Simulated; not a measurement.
**Geometry relaxation, with input and output: WS2 (part 1 of 3)**

- system: WS2 (slab, 6 atoms in the cell)
- method: DFT PBE+D3(BJ), scalar-relativistic, plane waves, PAW, PAW set soft_1, no spin polarisation

The input holds or restrains some coordinates.

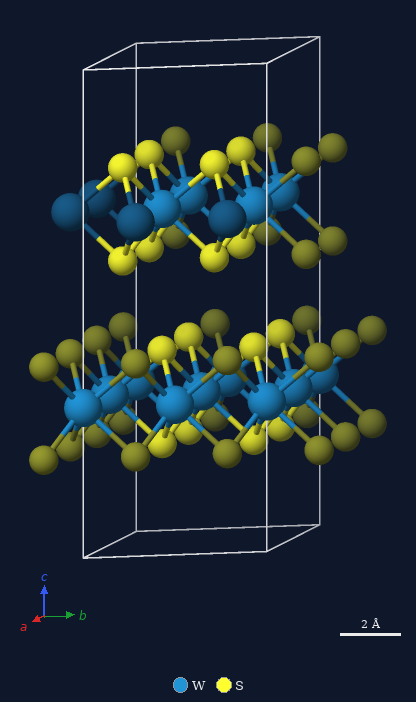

Fig. 1: The starting structure (ball-and-stick view of the 2 × 2 repeat of the cell, with the vacuum cut short, seen slightly off an axis; neighbours outside the cell are drawn fainter).

### Input file
```yaml
crystal:
  lattice:
    - [3.1595945778, 0.0, 0.0]
    - [-1.5797972889, 2.7362891701, 0.0]
    - [0.0, 0.0, 23.8037625957]
  atoms:
    - { symbol: W, position: [0.0, 0.0, 0.2552520539] }
    - { symbol: S, position: [0.3333333333, 0.6666666667, 0.3213508055] }
    - { symbol: S, position: [0.3333333333, 0.6666666667, 0.1890457436] }
    - { symbol: W, position: [0.3333333333, 0.6666666667, 0.5224271104] }
    - { symbol: S, position: [0.6666666667, 1.3333333333, 0.5886316151] }
    - { symbol: S, position: [0.6666666667, 1.3333333333, 0.4563272031] }
basis:
  ecutwfc: 420
kpoints:
  mp_grid: { grid: [9, 9, 1] }
hamiltonian:
  xc: pbe
  pseudopotentials: { kind: paw, paw: { folder: soft_1 } }
  dispersion: d3bj
scf:
  occupations: { method: gaussian, width: 0.05 }
output:
  forces: true
  eigenvalues: true
relax:
  adjacent_minimum: "off"
  f_tol: 0.003
  max_steps: 20
  constraints: [{ site: 2 }, { sites: [0, 1, 3, 4, 5], fix: xy }]
efield:
  axis: 3
  dipole_correction: true
  ramp_width: 0.04
```

Launch command:
```bash
dft run input.yaml --threads 1 --pin off --max-ram 3072MiB --backend cpu --events-out ev --progress --plain --runs-dir out
```

### What the program printed
```
Engine: dft, aarch64-unknown-linux-gnu
Pseudopotentials: kind: paw
Pseudopotential: W, paw, valence charge 14, recommended cutoff 420 eV (normal), [file]
Pseudopotential: S, paw, valence charge 6, recommended cutoff 420 eV (normal), [file]
Functional definition: PBE
  parameter kappa = 0.804
  parameter beta = 0.06672455060314922
  exchange = pbe_x(kappa = kappa, mu = beta*pi^2/3)
  correlation = pbe_c(beta = beta)
Crystal: 6 atoms, lattice volume = 205.797 Å³
Basis set: ecut = 420 eV, 3979 PW (Γ), exchange–correlation on 48×48×320 points (8 copies of the dense FFT grid, shifted against one another)
Bands: 32, of which v1, the nominal top of the filled ones, is band 26 counted from 1 (25 counted from 0)
Symmetry: 6 space group operations
Space group: P3m1 (ITA 156), of the structure as read, at distance tolerance 5.9e-5 Å
k-points: 12 of 81 (time reversal used)
Non-local potential: W, projectors of the file, l = 0: 3, l = 1: 2, l = 2: 2, l = 3: 1
Non-local potential: S, projectors of the file, l = 0: 2, l = 1: 2, l = 2: 1
PAW form: soft (Blöchl's): semilocal exchange-correlation on the pseudo side does not see the compensation charge
PAW one-centre angular grid: W, 590 points (default); XC on 64 Gauss nodes
PAW one-centre angular grid: S, 110 points (default); XC on 64 Gauss nodes
Initial density: superposition of atomic densities (neutral atoms: chi_scale 0, normalization atom)
Initial wavefunctions: pseudopotential atomic-orbital guess
Functional: x = pbe(κ = 0.804, μ = 0.2195149727645171), c = pbe(β = 0.06672455060314922)
SCF iter   1: F=—  HF=-24388.005029 eV  |F-HF|=—  |Δ(HF+E_count)|=         —  Δρ=3.41e-2  dr2=2.71e0  ethr=3.10e-3  p=0.000 e·Å  D=3.45e-7 V/Å  ΔV_dip=-0.00 eV  dr2_dipole=1.45e-5  V_vac-E_F(+/−)=5.63/5.63 eV  ⟨swp⟩=9.8  Hψ=2258  notcnv=0
efield: sawtooth ramp at fractional position 0.8688 (placed from the atoms, in the widest stretch of the axis that holds none; the zero of the levels goes with the place), width 0.0400; the density the first Hamiltonian is built on has a dipole p = 0.000 e·Å; the dipole correction subtracts the counter field D = 3.45e-7 V/Å, which shifts the + side's vacuum level by -0.00 eV against the − side's; the planar-averaged density in the ramp window peaks in size at 4.9e-7 e/Å³
preconditioner: auto → none  [insulator: Δε(μ)=1.557 eV  Ē_g=8.731 eV  σ=0.050 eV  W_gap=1.00  n_scr=16 (ndim 8)  ℏωp=15.5 eV  f_vac=0.457  D(μ)=0.00/eV (n_scr^D=0)  ε∞_Penn≈4.2]
SCF iter   2: F=—  HF=-24387.274714 eV  |F-HF|=—  |Δ(HF+E_count)|=   7.30e-1  Δρ=1.51e-2  dr2=5.63e-1  ethr=3.10e-3  p=0.003 e·Å  D=2.53e-3 V/Å  ΔV_dip=-0.06 eV  dr2_dipole=7.06e-5  V_vac-E_F(+/−)=4.84/4.90 eV  ⟨swp⟩=3.8  Hψ=1063  notcnv=0  defer=18
SCF iter   3: F=—  HF=-24387.337287 eV  |F-HF|=—  |Δ(HF+E_count)|=   6.26e-2  Δρ=1.27e-2  dr2=9.79e-1  ethr=1.08e-3  p=-0.003 e·Å  D=-2.26e-3 V/Å  ΔV_dip=0.05 eV  dr2_dipole=9.86e-4  V_vac-E_F(+/−)=4.33/4.28 eV  ⟨swp⟩=4.8  Hψ=859  notcnv=0  defer=21
SCF iter   4: F=—  HF=-24387.190592 eV  |F-HF|=—  |Δ(HF+E_count)|=   1.47e-1  Δρ=5.60e-3  dr2=7.29e-2  ethr=1.08e-3  p=0.006 e·Å  D=5.69e-3 V/Å  ΔV_dip=-0.14 eV  dr2_dipole=1.08e-3  V_vac-E_F(+/−)=4.54/4.68 eV  ⟨swp⟩=3.6  Hψ=721  notcnv=0  defer=19
SCF iter   5: F=—  HF=-24387.240438 eV  |F-HF|=—  |Δ(HF+E_count)|=   4.98e-2  Δρ=4.87e-3  dr2=5.87e-1  ethr=1.40e-4  p=-0.018 e·Å  D=-1.60e-2 V/Å  ΔV_dip=0.38 eV  dr2_dipole=2.08e-2  V_vac-E_F(+/−)=5.25/4.87 eV  ⟨swp⟩=5.3  Hψ=1057  notcnv=0  defer=19  recentre
SCF iter   6: F=—  HF=-24387.182859 eV  |F-HF|=—  |Δ(HF+E_count)|=   5.76e-2  Δρ=7.35e-4  dr2=7.41e-4  ethr=1.40e-4  p=0.003 e·Å  D=2.40e-3 V/Å  ΔV_dip=-0.06 eV  dr2_dipole=2.59e-5  V_vac-E_F(+/−)=4.58/4.64 eV  ⟨swp⟩=4.2  Hψ=901  notcnv=0  defer=19
SCF iter   7: F=—  HF=-24387.183326 eV  |F-HF|=—  |Δ(HF+E_count)|=   4.67e-4  Δρ=4.64e-4  dr2=3.68e-3  ethr=1.43e-6  p=-0.004 e·Å  D=-3.08e-3 V/Å  ΔV_dip=0.07 eV  dr2_dipole=1.46e-3  V_vac-E_F(+/−)=4.60/4.53 eV  ⟨swp⟩=3.5  Hψ=916  notcnv=0  defer=19
SCF iter   8: F=—  HF=-24387.182936 eV  |F-HF|=—  |Δ(HF+E_count)|=   3.90e-4  Δρ=2.42e-4  dr2=6.16e-4  ethr=1.43e-6  p=0.004 e·Å  D=3.29e-3 V/Å  ΔV_dip=-0.08 eV  dr2_dipole=1.82e-4  V_vac-E_F(+/−)=4.55/4.63 eV  ⟨swp⟩=2.9  Hψ=604  notcnv=0  defer=19
SCF iter   9: F=—  HF=-24387.182845 eV  |F-HF|=—  |Δ(HF+E_count)|=   9.10e-5  Δρ=1.02e-4  dr2=6.20e-5  ethr=1.18e-6  p=0.002 e·Å  D=1.80e-3 V/Å  ΔV_dip=-0.04 eV  dr2_dipole=3.99e-7  V_vac-E_F(+/−)=4.57/4.62 eV  ⟨swp⟩=2.0  Hψ=499  notcnv=0  defer=19
SCF iter  10: F=—  HF=-24387.182756 eV  |F-HF|=—  |Δ(HF+E_count)|=   8.99e-5  Δρ=4.98e-5  dr2=7.15e-6  ethr=1.19e-7  p=0.002 e·Å  D=1.72e-3 V/Å  ΔV_dip=-0.04 eV  dr2_dipole=5.37e-8  V_vac-E_F(+/−)=4.58/4.62 eV  ⟨swp⟩=2.2  Hψ=587  notcnv=0  defer=19
SCF iter  11: F=—  HF=-24387.182755 eV  |F-HF|=—  |Δ(HF+E_count)|=   6.13e-7  Δρ=2.79e-5  dr2=1.04e-6  ethr=1.38e-8  p=0.002 e·Å  D=1.71e-3 V/Å  ΔV_dip=-0.04 eV  dr2_dipole=4.92e-9  V_vac-E_F(+/−)=4.58/4.62 eV  ⟨swp⟩=2.1  Hψ=532  notcnv=0  defer=19
SCF iter  12: F=—  HF=-24387.182755 eV  |F-HF|=—  |Δ(HF+E_count)|=   1.21e-7  Δρ=8.93e-6  dr2=2.62e-7  ethr=2.01e-9  p=0.002 e·Å  D=1.71e-3 V/Å  ΔV_dip=-0.04 eV  dr2_dipole=9.84e-10  V_vac-E_F(+/−)=4.58/4.62 eV  ⟨swp⟩=2.3  Hψ=662  notcnv=0  defer=19
SCF iter  13: F=-24387.182755 eV  HF=-24387.182755 eV  |F-HF|=7.97e-8  |Δ(HF+E_count)|=   7.33e-9  Δρ=3.62e-6  dr2=8.83e-8  ethr=4.33e-10  p=0.002 e·Å  D=1.71e-3 V/Å  ΔV_dip=-0.04 eV  dr2_dipole=3.45e-9  V_vac-E_F(+/−)=4.58/4.62 eV  ⟨swp⟩=15.2  Hψ=1950  notcnv=0
SCF 1 converged in 13 iterations: F = -24387.182755 eV  dr2 = 8.83e-8
  greatest PAW one-centre occupation: 0.999 electrons in one spin orbital (limit 2), on the W atom at site 3 (counted from 0), in its partial waves of l = 0
relax step   1: F+E_penalty+E_count = -24387.18275498 eV  Δ(F+E_penalty+E_count) = +0.000e0 eV  max|allowed force component| = 8.604e-2 eV/Å  Δτ_max = 0.0000 Å  (13 SCF iters, dr2 threshold 2.25e-7 eV, accepted)
Initial density: handed on by an earlier stage of this run
Initial wavefunctions: those handed on with the density
iter 1 solved again at ethr=3.19e-4 eV; its pass at ethr=3.10e-3 eV (dr2=1.66e-1 eV) is discarded
SCF iter   1: F=—  HF=-24387.219197 eV  |F-HF|=—  |Δ(HF+E_count)|=         —  Δρ=1.04e-2  dr2=1.69e-1  ethr=3.19e-4  p=0.002 e·Å  D=1.71e-3 V/Å  ΔV_dip=-0.04 eV  dr2_dipole=8.48e-3  V_vac-E_F(+/−)=4.53/4.58 eV  ⟨swp⟩=1.9  Hψ=1919  notcnv=0  defer=15
efield: sawtooth ramp at fractional position 0.8688 (handed on by an earlier solve), width 0.0400; the density the first Hamiltonian is built on has a dipole p = 0.002 e·Å; the dipole correction subtracts the counter field D = 1.71e-3 V/Å, which shifts the + side's vacuum level by -0.04 eV against the − side's; the planar-averaged density in the ramp window peaks in size at 3.7e-7 e/Å³
preconditioner: auto → none  [insulator: Δε(μ)=1.541 eV  Ē_g=8.408 eV  σ=0.050 eV  W_gap=1.00  n_scr=16 (ndim 8)  ℏωp=15.5 eV  f_vac=0.473  D(μ)=0.00/eV (n_scr^D=0)  ε∞_Penn≈4.4]
SCF iter   2: F=—  HF=-24387.309618 eV  |F-HF|=—  |Δ(HF+E_count)|=   9.04e-2  Δρ=6.70e-3  dr2=9.98e-1  ethr=3.19e-4  p=0.071 e·Å  D=6.28e-2 V/Å  ΔV_dip=-1.49 eV  dr2_dipole=2.27e-1  V_vac-E_F(+/−)=3.52/5.02 eV  ⟨swp⟩=4.5  Hψ=1213  notcnv=0  defer=18  recentre
SCF iter   3: F=—  HF=-24387.215928 eV  |F-HF|=—  |Δ(HF+E_count)|=   9.37e-2  Δρ=7.93e-3  dr2=1.77e-1  ethr=3.19e-4  p=-0.013 e·Å  D=-1.15e-2 V/Å  ΔV_dip=0.27 eV  dr2_dipole=2.71e-2  V_vac-E_F(+/−)=4.78/4.50 eV  ⟨swp⟩=4.2  Hψ=1156  notcnv=0  defer=17
SCF iter   4: F=—  HF=-24387.197802 eV  |F-HF|=—  |Δ(HF+E_count)|=   1.81e-2  Δρ=4.75e-3  dr2=2.17e-2  ethr=3.19e-4  p=0.009 e·Å  D=8.02e-3 V/Å  ΔV_dip=-0.19 eV  dr2_dipole=1.78e-4  V_vac-E_F(+/−)=4.44/4.63 eV  ⟨swp⟩=3.8  Hψ=783  notcnv=0  defer=19
SCF iter   5: F=—  HF=-24387.197056 eV  |F-HF|=—  |Δ(HF+E_count)|=   7.45e-4  Δρ=1.27e-3  dr2=3.10e-3  ethr=4.16e-5  p=-0.001 e·Å  D=-6.46e-4 V/Å  ΔV_dip=0.02 eV  dr2_dipole=5.49e-4  V_vac-E_F(+/−)=4.54/4.53 eV  ⟨swp⟩=3.2  Hψ=774  notcnv=0  defer=19
SCF iter   6: F=—  HF=-24387.196687 eV  |F-HF|=—  |Δ(HF+E_count)|=   3.70e-4  Δρ=6.78e-4  dr2=8.90e-4  ethr=5.96e-6  p=0.005 e·Å  D=4.18e-3 V/Å  ΔV_dip=-0.10 eV  dr2_dipole=1.80e-4  V_vac-E_F(+/−)=4.52/4.62 eV  ⟨swp⟩=3.0  Hψ=637  notcnv=0  defer=18
SCF iter   7: F=—  HF=-24387.196620 eV  |F-HF|=—  |Δ(HF+E_count)|=   6.64e-5  Δρ=2.28e-4  dr2=1.01e-4  ethr=1.71e-6  p=0.004 e·Å  D=3.15e-3 V/Å  ΔV_dip=-0.08 eV  dr2_dipole=7.62e-6  V_vac-E_F(+/−)=4.52/4.59 eV  ⟨swp⟩=2.2  Hψ=619  notcnv=0  defer=18
SCF iter   8: F=—  HF=-24387.196525 eV  |F-HF|=—  |Δ(HF+E_count)|=   9.55e-5  Δρ=1.16e-4  dr2=1.88e-5  ethr=1.95e-7  p=0.003 e·Å  D=2.69e-3 V/Å  ΔV_dip=-0.06 eV  dr2_dipole=3.56e-8  V_vac-E_F(+/−)=4.52/4.59 eV  ⟨swp⟩=2.1  Hψ=529  notcnv=0  defer=18
SCF iter   9: F=—  HF=-24387.196522 eV  |F-HF|=—  |Δ(HF+E_count)|=   2.60e-6  Δρ=2.94e-5  dr2=2.85e-6  ethr=3.62e-8  p=0.003 e·Å  D=2.63e-3 V/Å  ΔV_dip=-0.06 eV  dr2_dipole=1.08e-7  V_vac-E_F(+/−)=4.52/4.58 eV  ⟨swp⟩=2.1  Hψ=576  notcnv=0  defer=18
SCF iter  10: F=—  HF=-24387.196522 eV  |F-HF|=—  |Δ(HF+E_count)|=   9.82e-8  Δρ=1.50e-5  dr2=1.30e-6  ethr=5.48e-9  p=0.003 e·Å  D=2.64e-3 V/Å  ΔV_dip=-0.06 eV  dr2_dipole=1.24e-11  V_vac-E_F(+/−)=4.52/4.59 eV  ⟨swp⟩=2.5  Hψ=577  notcnv=0  defer=18
SCF iter  11: F=-24387.196522 eV  HF=-24387.196522 eV  |F-HF|=5.64e-9  |Δ(HF+E_count)|=   1.63e-7  Δρ=7.38e-6  dr2=5.78e-8  ethr=8.90e-10  p=0.003 e·Å  D=2.64e-3 V/Å  ΔV_dip=-0.06 eV  dr2_dipole=1.19e-12  V_vac-E_F(+/−)=4.52/4.59 eV  ⟨swp⟩=12.2  Hψ=2069  notcnv=0
SCF 2 converged in 11 iterations: F = -24387.196522 eV  dr2 = 5.78e-8
relax step   2: F+E_penalty+E_count = -24387.19652180 eV  Δ(F+E_penalty+E_count) = -1.377e-2 eV  max|allowed force component| = 1.007e-1 eV/Å  Δτ_max = 0.1917 Å  (11 SCF iters, dr2 threshold 4.63e-7 eV, accepted)
```

Timing: a run of the PBE+D3(BJ) relaxation behind this (6 atoms in its input) took 57 s of wall time on one thread of Arm Neoverse V1, with a peak memory of 0.39 GiB. The host was shared, and the program was a development build.
